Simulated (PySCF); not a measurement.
NMR shielding calculation of C5H4F3OP

- system: C5H4F3OP
- method: GIAO PBE0/pcSseg-1 NMR shielding, non-relativistic, gas phase (PySCF 2.14.0)

The geometry comes from this level: GFN2-xTB. It belongs to a series of runs on one base structure; here: H replaced by CF3. Figures and captions count atoms from 1; the log counts them from 0 in places.

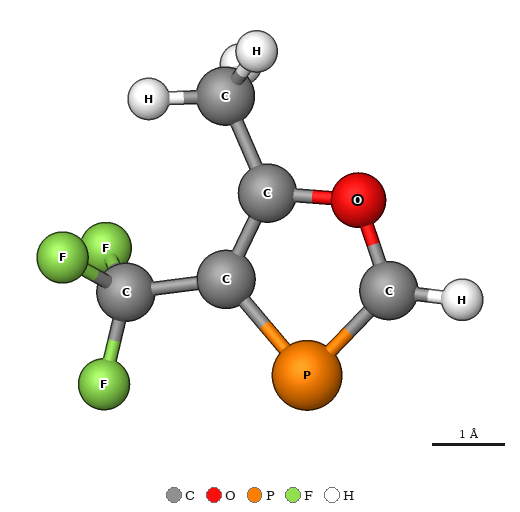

Fig. 1: The structure as given in the input (ball-and-stick view, seen at a tilt).

**Results in brief**

| quantity | value |
| --- | --- |
| outcome | converged |
| total energy | −908.257975 hartree |
| HOMO | −7.23 eV |
| LUMO | −1.25 eV |
| dipole moment | 3.00 D |
| isotropic shielding, C | −0.3 to 170.3 ppm |
| isotropic shielding, O | −31.5 ppm |
| isotropic shielding, P | 180.2 ppm |
| isotropic shielding, F | 235.6 to 247.0 ppm |
| isotropic shielding, H | 23.0 to 29.0 ppm |
| hardware | 1 CPU thread, shared host |
| wall time | 93 s |
| peak memory | 0.92 GiB |

**The input**
```
{"job": {"kind": "nmr", "xc": "PBE0", "basis": "pcSseg-1"}, "charge": 0, "multiplicity": 1}
C      0.159112     1.788682     0.096771
C      0.551366     0.354837     0.053762
O      1.849924     0.071009     0.095742
C      2.083543    -1.247136     0.031266
P      0.710083    -2.255523    -0.084762
C     -0.242739    -0.757098    -0.043581
C     -1.721283    -0.729310    -0.114862
F     -2.291653    -0.133970     0.953886
F     -2.183643    -0.056947    -1.189009
F     -2.239939    -1.961614    -0.183931
H     -0.851075     1.900811     0.478434
H      0.199511     2.214669    -0.905809
H      0.853988     2.336058     0.729275
H      3.122127    -1.524940     0.060651
```

The first line tells a small driver script what to run in PySCF; the rest is the geometry in Å.

Run as:
```bash
OMP_NUM_THREADS=1 python <driver script> task.json out
```

**Output**
```
coarse grid: 13880 points
cycle   1  E = -908.0215928660  dE =  1.926e+00  |g| = 9.324e-01  |ddm| = 3.780e+00
cycle   2  E = -907.8873393959  dE =  1.343e-01  |g| = 1.355e+00  |ddm| = 1.227e+00
cycle   3  E = -908.1661802833  dE = -2.788e-01  |g| = 1.306e-01  |ddm| = 7.850e-01
cycle   4  E = -908.1683149035  dE = -2.135e-03  |g| = 8.846e-02  |ddm| = 1.888e-01
cycle   5  E = -908.1701617016  dE = -1.847e-03  |g| = 2.093e-02  |ddm| = 9.689e-02
cycle   6  E = -908.1702618520  dE = -1.002e-04  |g| = 5.239e-03  |ddm| = 2.683e-02
cycle   7  E = -908.1702688930  dE = -7.041e-06  |g| = 1.722e-03  |ddm| = 8.043e-03
final grid: 135480 points
cycle   8  E = -908.2579427047  dE = -4.026e-05  |g| = 1.261e-02  |ddm| = 3.689e-02
cycle   9  E = -908.2578989204  dE =  4.378e-05  |g| = 1.966e-02  |ddm| = 2.413e-02
cycle  10  E = -908.2579749368  dE = -7.602e-05  |g| = 1.087e-03  |ddm| = 1.499e-02
cycle  11  E = -908.2579751510  dE = -2.143e-07  |g| = 4.848e-04  |ddm| = 1.329e-03
cycle  12  E = -908.2579752021  dE = -5.109e-08  |g| = 2.036e-04  |ddm| = 7.118e-04
cycle  13  E = -908.2579752122  dE = -1.005e-08  |g| = 5.715e-05  |ddm| = 2.545e-04
cycle  14  E = -908.2579752129  dE = -6.992e-10  |g| = 2.100e-05  |ddm| = 6.432e-05
```

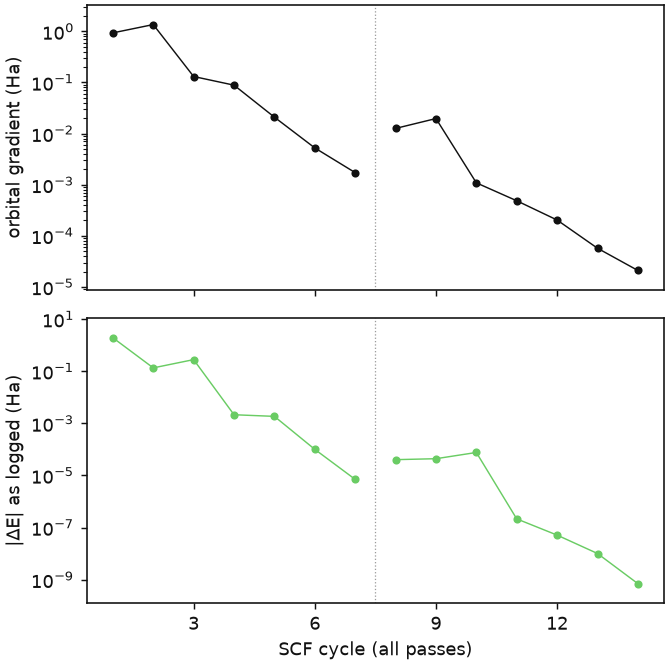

Fig. 2: Convergence of the self-consistent field: orbital gradient and size of the energy change against the SCF cycle. The dotted line marks the change from a coarse to the final integration grid. The first 7 cycles use a coarse grid, the final grid takes over at cycle 8, and the field converges after 14 cycles in all.

```
converged SCF energy = -908.2579752129

GIAO shielding tensors (ppm)
atom      isotropic    diamagn.    paramagn.     s11        s22        s33       span
  0 C      170.268     247.902     -77.634    156.855    164.995    188.954     32.099
  1 C       18.736     258.402    -239.666    -68.063     23.833    100.437    168.500
  2 O      -31.490     399.933    -431.423   -230.402    -74.365    210.297    440.699
  3 C       -0.329     259.746    -260.075   -145.014     42.216    101.810    246.824
  4 P      180.191     967.225    -787.033    -60.971    147.751    453.794    514.765
  5 C       50.054     270.701    -220.646    -27.538     49.794    127.908    155.446
  6 C       52.736     239.024    -186.288     49.757     50.103     58.348      8.590
  7 F      242.823     475.653    -232.830    166.966    223.340    338.165    171.199
  8 F      235.572     475.648    -240.076    158.613    221.752    326.352    167.739
  9 F      247.009     470.734    -223.725    180.805    218.012    342.209    161.405
 10 H       28.626      30.052      -1.426     22.656     30.266     32.956     10.300
 11 H       29.022      28.686       0.336     25.297     26.158     35.612     10.314
 12 H       29.030      28.392       0.638     23.822     27.508     35.760     11.938
 13 H       22.972      29.860      -6.888     20.708     22.055     26.154      5.446
```

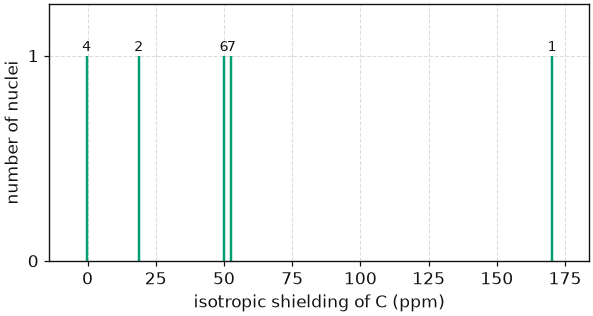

Fig. 3: Isotropic shieldings of the carbon nuclei in this fixed geometry, labelled by atom number; shielding grows to the right, so chemical shift grows to the left. The least shielded is C4 (−0.3 ppm), the most shielded C1 (170.3 ppm).

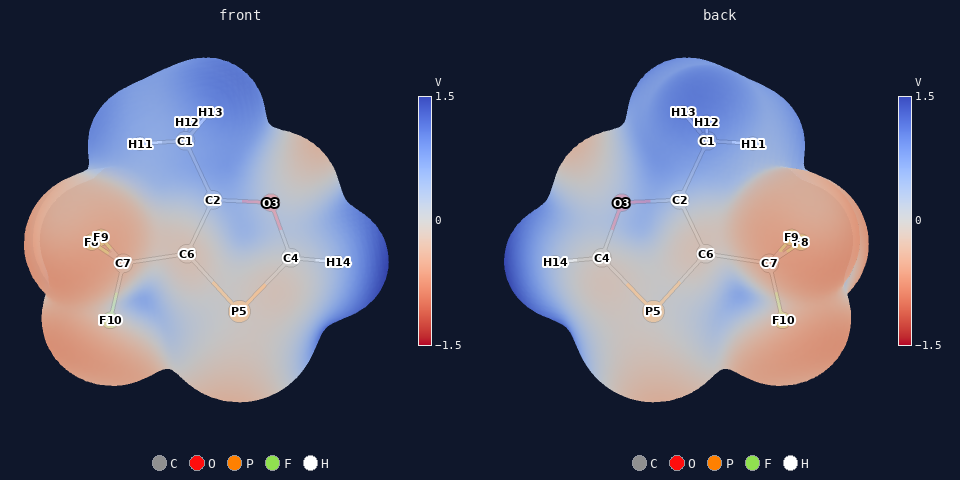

Fig. 4: The molecular electrostatic potential painted on the density surface at 0.002 e/bohr³, seen face on and from behind; red is negative and blue positive.

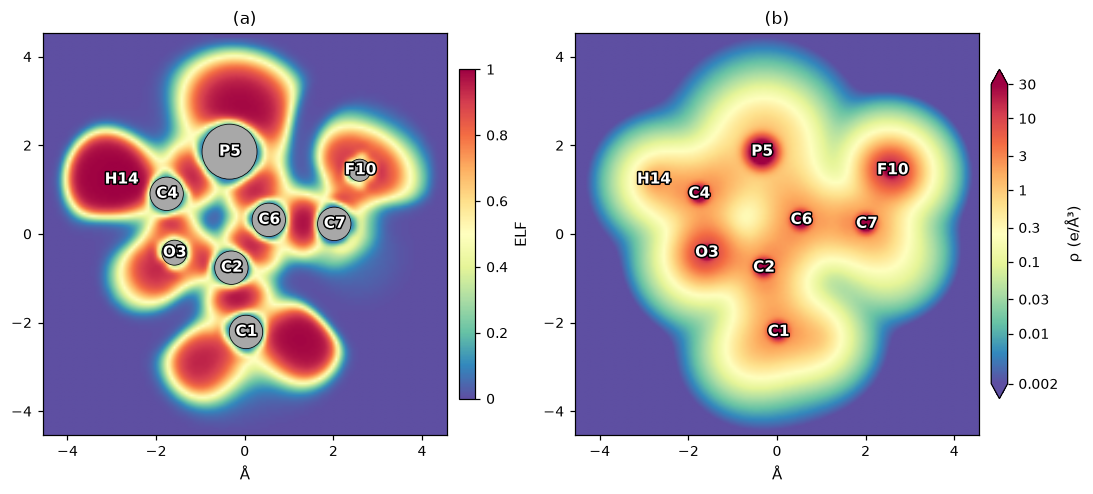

Fig. 5: (a) ELF; (b) electron density on the plane of atoms C4, P5 and C6. Grey discs, where drawn, cover atomic cores. The plane passes through C, O, P, F and H nuclei. C–O (1.33 Å): ρ is about 2.5 e/Å³ halfway; the ELF peaks at about 0.90 between the atoms (a shared but strongly polarised pair). C–P (1.71 Å): ρ is about 1.3 e/Å³ halfway; the ELF peaks at about 0.95 between the atoms, which marks a covalent bond. C–H (1.08 Å): ρ is about 2.1 e/Å³ halfway; the ELF climbs to about 1 towards the hydrogen, as it does in any bond to H (a covalent bond by its length).
